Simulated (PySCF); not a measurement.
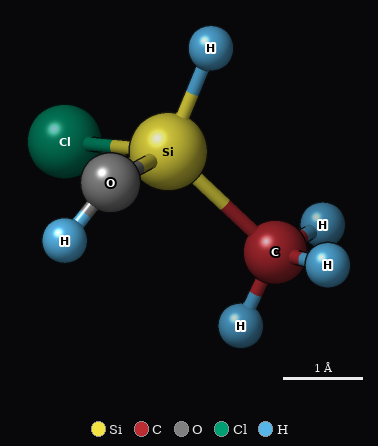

Fig. 1: The input geometry (ball-and-stick view, seen at a tilt).

Run report: CH₅ClOSi, geometry relaxation

- system: CH₅ClOSi
- method: PBE0-D3(BJ)/def2-SVP geometry optimisation, gas phase (PySCF 2.14.0)

The program's output:
```
step   0  E = -865.40915857  max force = 0.040741
step   1  E = -865.41602503  max force = 0.010898
step   2  E = -865.41632147  max force = 0.006074
step   3  E = -865.41640106  max force = 0.001039
step   4  E = -865.41640968  max force = 0.000271
optimisation converged
```

Trajectory as extended XYZ (Å, eV, eV/Å), 5 frames, from step=0 to step=4:
```
9
Properties=species:S:1:pos:R:3:forces:R:3 step=0 energy=-23548.98268
Si    0.7171    0.1235    0.2557   -2.0950   1.3743  -0.3185
C    -1.1560    0.3766   -0.1168    1.6428   0.5033   0.5234
O     1.4258   -0.7763   -0.8618    1.0972  -0.2007  -1.2425
Cl    0.8999   -0.7130    2.0783    0.0878  -0.4926   1.1808
H     1.4825    1.3592    0.1805    0.1620   0.5884   0.1917
H    -1.6033    1.1128    0.5527   -0.0849   0.2070   0.2865
H    -1.2925    0.7318   -1.1303    0.0171   0.1996  -0.6449
H    -1.6913   -0.5414   -0.0060   -0.5799  -1.0563   0.1523
H     1.2619   -1.6965   -0.9609   -0.2471  -1.1229  -0.1289
9
Properties=species:S:1:pos:R:3:forces:R:3 step=1 energy=-23549.16953
Si    0.7322    0.1381    0.2413   -0.0647  -0.2055   0.5604
C    -1.1007    0.3172   -0.0136   -0.1318   0.0106  -0.1696
O     1.4637   -0.8225   -0.8869    0.0615   0.0375  -0.0823
Cl    0.9765   -0.7195    2.1447   -0.0118   0.1202  -0.2858
H     1.4520    1.4350    0.2554    0.0107  -0.0535  -0.1229
H    -1.5402    1.0347    0.6971    0.0762  -0.0067   0.0176
H    -1.3055    0.6792   -1.0354   -0.0044   0.0024   0.0394
H    -1.6272   -0.6430    0.1180    0.0887   0.0261   0.0027
H     1.2319   -1.7556   -0.9272   -0.0245   0.0691   0.0404
9
Properties=species:S:1:pos:R:3:forces:R:3 step=2 energy=-23549.17759
Si    0.7265    0.1332    0.2516   -0.0069  -0.0764   0.3123
C    -1.1036    0.3171   -0.0163   -0.0529   0.0094  -0.0788
O     1.4631   -0.8143   -0.8839    0.0617  -0.0093  -0.0765
Cl    0.9806   -0.7218    2.1442   -0.0259   0.0752  -0.1717
H     1.4529    1.4237    0.2414    0.0033   0.0130  -0.0463
H    -1.5337    1.0343    0.6993    0.0168  -0.0052   0.0211
H    -1.3082    0.6816   -1.0362    0.0113   0.0038   0.0233
H    -1.6233   -0.6445    0.1164    0.0151  -0.0025   0.0083
H     1.2284   -1.7456   -0.9233   -0.0224  -0.0081   0.0083
9
Properties=species:S:1:pos:R:3:forces:R:3 step=3 energy=-23549.17976
Si    0.7256    0.1306    0.2580    0.0049   0.0095   0.0534
C    -1.1044    0.3163   -0.0166    0.0097  -0.0022   0.0032
O     1.4639   -0.8121   -0.8836    0.0305  -0.0226  -0.0259
Cl    0.9802   -0.7205    2.1408   -0.0074   0.0189  -0.0315
H     1.4517    1.4220    0.2309   -0.0059   0.0091  -0.0026
H    -1.5294    1.0304    0.7053   -0.0095  -0.0063   0.0080
H    -1.3072    0.6858   -1.0339    0.0035   0.0084  -0.0001
H    -1.6208   -0.6468    0.1153   -0.0127  -0.0044  -0.0002
H     1.2231   -1.7420   -0.9228   -0.0130  -0.0104  -0.0042
9
Properties=species:S:1:pos:R:3:forces:R:3 step=4 energy=-23549.17999
Si    0.7268    0.1305    0.2583   -0.0027   0.0115  -0.0058
C    -1.1039    0.3156   -0.0155    0.0124  -0.0050   0.0099
O     1.4645   -0.8133   -0.8845    0.0139  -0.0109  -0.0012
Cl    0.9815   -0.7179    2.1396    0.0021   0.0028   0.0046
H     1.4506    1.4234    0.2282   -0.0026   0.0024  -0.0013
H    -1.5292    1.0267    0.7093   -0.0061  -0.0048   0.0038
H    -1.3063    0.6890   -1.0314   -0.0006   0.0068  -0.0004
H    -1.6207   -0.6479    0.1135   -0.0070  -0.0012  -0.0051
H     1.2193   -1.7423   -0.9242   -0.0093  -0.0016  -0.0044
```

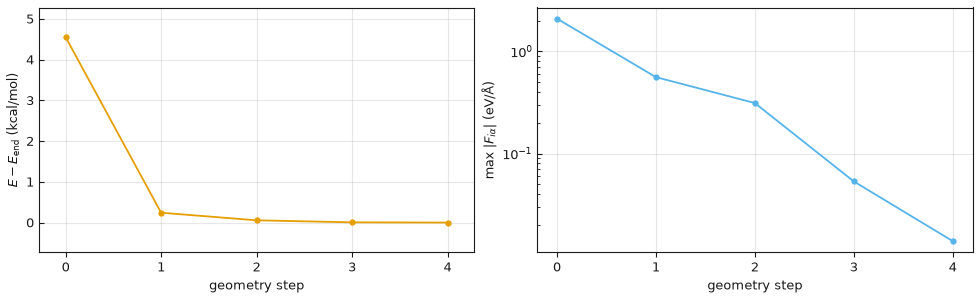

Fig. 2: Progress of the relaxation, step by step (steps are counted from 0).

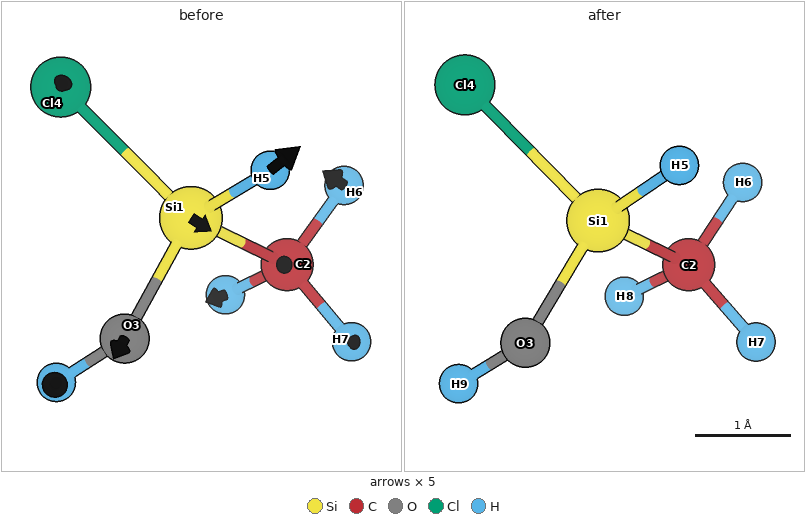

Fig. 3: Before (left) and after (right) the relaxation, at one scale (ball-and-stick view, seen at a tilt). The black arrows give the displacements, magnified 5 times. After 4 geometry steps the energy has fallen by 4.55 kcal/mol. Largest force component: 2.1 eV/Å at the start, 0.014 eV/Å at the end. The largest move after the best rigid fit is that of H5, 0.085 Å. By element the largest moves are H 0.085 Å, O 0.058 Å, Si 0.053 Å, Cl 0.042 Å, C 0.037 Å. Distances before and after: Si1–C2 1.926 → 1.860 Å, Si1–Cl4 2.014 → 2.079 Å, Si1–O3 1.600 → 1.656 Å, C2–H8 1.069 → 1.101 Å. Among the angles that change: Si1–O3–H9 123.2° → 117.8°, O3–Si1–H5 102.0° → 105.4°, Cl4–Si1–H5 110.6° → 108.3°. (Atoms are counted from 1 in the order of the input.)

This output came from the following input.

Input:
```
{"job": {"xc": "PBE0", "basis": "def2-SVP", "d3": "d3bj", "grid": 2, "kind": "geom", "shake": 0.01}, "charge": 0, "multiplicity": 1}
Si     0.717123     0.123518     0.255675
C     -1.155970     0.376644    -0.116832
O      1.425842    -0.776293    -0.861755
Cl     0.899896    -0.712958     2.078341
H      1.482523     1.359215     0.180458
H     -1.603286     1.112819     0.552688
H     -1.292456     0.731804    -1.130271
H     -1.691311    -0.541406    -0.005981
H      1.261887    -1.696491    -0.960872
```

The first line tells a small driver script what to run in PySCF; the rest is the geometry in Å.

Command:
```bash
OMP_NUM_THREADS=1 python <driver script> task.json out
```

Summary:

```csv
quantity,value
outcome,converged
total energy,−865.416410 hartree
dipole moment,2.06 D
point group,C1
hardware,"1 CPU thread, shared host"
wall time,32 s
peak memory,0.47 GiB
```

Hardware: one thread of Arm Neoverse N1. The machine was shared with other jobs.
